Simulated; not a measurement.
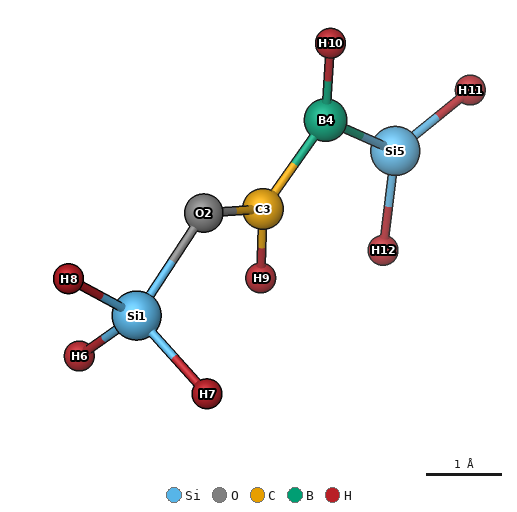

Starting structure of CH7BOSi2. The picture is a ball-and-stick view, seen from a free direction.

The start comes from PBE-D4/def2-SVP.

All numbers below come from RKS PBE0-D4/def2-TZVP.

The input:
```yaml
crystal:
  periodic: [false, false, false]
  atoms:
    - {symbol: Si, position_ang: [-1.750355, -1.456293, 1.254762]}
    - {symbol: O, position_ang: [-1.244944, -0.488163, -0.065955]}
    - {symbol: C, position_ang: [-0.023888, 0.063342, -0.200414]}
    - {symbol: B, position_ang: [0.349531, 0.976495, -1.326383]}
    - {symbol: Si, position_ang: [2.152812, 1.491922, -1.066004]}
    - {symbol: H, position_ang: [-0.718504, -2.519018, 1.512533]}
    - {symbol: H, position_ang: [-1.909961, -0.591388, 2.472478]}
    - {symbol: H, position_ang: [-3.057389, -2.046786, 0.836131]}
    - {symbol: H, position_ang: [0.691674, -0.228354, 0.602897]}
    - {symbol: H, position_ang: [-0.387721, 1.320599, -2.225626]}
    - {symbol: H, position_ang: [3.018539, 2.424961, -1.871432]}
    - {symbol: H, position_ang: [2.957305, 0.997484, 0.111114]}
basis:
  gaussian: {orbitals: def2-TZVP}
hamiltonian: {xc: pbe0, dispersion: d4}
relax: {f_tol: 0.005, max_steps: 150}
```

Run as
```bash
dft run in.yaml --threads 4 --pin off --events-out ev --progress --plain --max-ram 10444MiB
```

**What does the optimiser find from here?**

After 37 accepted moves (42 points after the start) the energy has fallen by 7.18 kJ/mol. Largest force component: 0.71 eV/Å at the start, 0.0042 eV/Å at the end. The line search rejected the trial steps at points 7, 12, 23, 34, 36 of the run, counted from 0. The forces were under the threshold at step 37 (counted from 0), but the run went on from there. The largest moves after the best rigid fit, 0.67 Å, are those of H6 and H8. Largest moves by element: H 0.67 Å, O 0.20 Å, B 0.18 Å, Si 0.14 Å, C 0.05 Å. Some distances before and after: Si1–O2 1.714 → 1.667 Å, B4–H10 1.213 → 1.191 Å, Si1–H7 1.502 → 1.482 Å, B4–Si5 1.893 → 1.873 Å. Among the angles between lasting bonds that change: C3–B4–Si5 107.5° → 104.6°, Si5–B4–H10 127.1° → 129.4°. Among other motions, groups turn about Si1–O2 by about 40°. Cost: 2.4 min on 4 threads of Arm Neoverse V2, on a shared host.

Step by step:

```csv
step,"E − E(0), kJ/mol","largest force component, eV/Å",note
0,0.00,0.7105,
1,-5.31,0.4734,
2,-6.01,0.2696,
3,-6.51,0.1379,
4,-6.63,0.0327,
5,-6.67,0.0174,
6,-6.72,0.0377,
7,-6.68,0.0713,rejected
8,-6.74,0.0189,
9,-6.81,0.0381,
10,-6.84,0.0410,
12,-6.87,0.0862,rejected
13,-6.96,0.0488,
15,-7.01,0.0509,
17,-7.07,0.0111,
18,-7.09,0.0204,
20,-7.11,0.0189,
22,-7.13,0.0079,
23,-7.12,0.0470,rejected
25,-7.15,0.0168,
27,-7.16,0.0111,
29,-7.17,0.0092,
30,-7.17,0.0111,
32,-7.17,0.0068,
34,-7.17,0.0112,rejected
35,-7.17,0.0051,
37,-7.17,0.0028,
39,-7.17,0.0042,
40,-7.17,0.0085,
42,-7.18,0.0042,
```

Final geometry:

```xyz
12

Si   -1.7185   -1.3990    1.2584
O    -1.2667   -0.3326    0.0589
C    -0.0364    0.1160   -0.1984
B     0.2835    1.1167   -1.2411
Si    2.1356    1.3634   -1.1087
H    -0.4916   -1.9912    1.8520
H    -2.4872   -0.6568    2.2851
H    -2.5652   -2.4378    0.6304
H     0.7275   -0.3368    0.4442
H    -0.4984    1.6405   -1.9712
H     3.0552    2.2595   -1.8627
H     2.9393    0.6027   -0.1128
```

The end point in the same view:

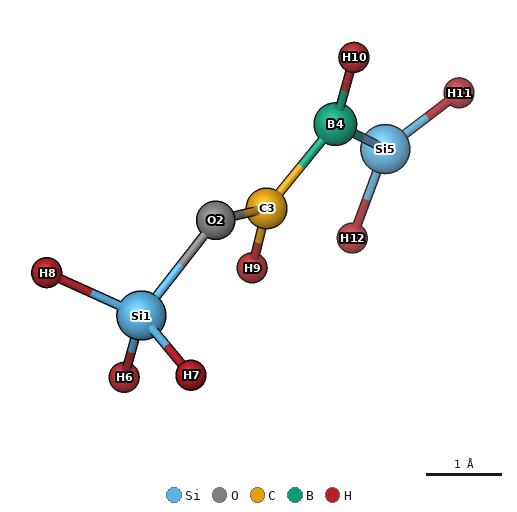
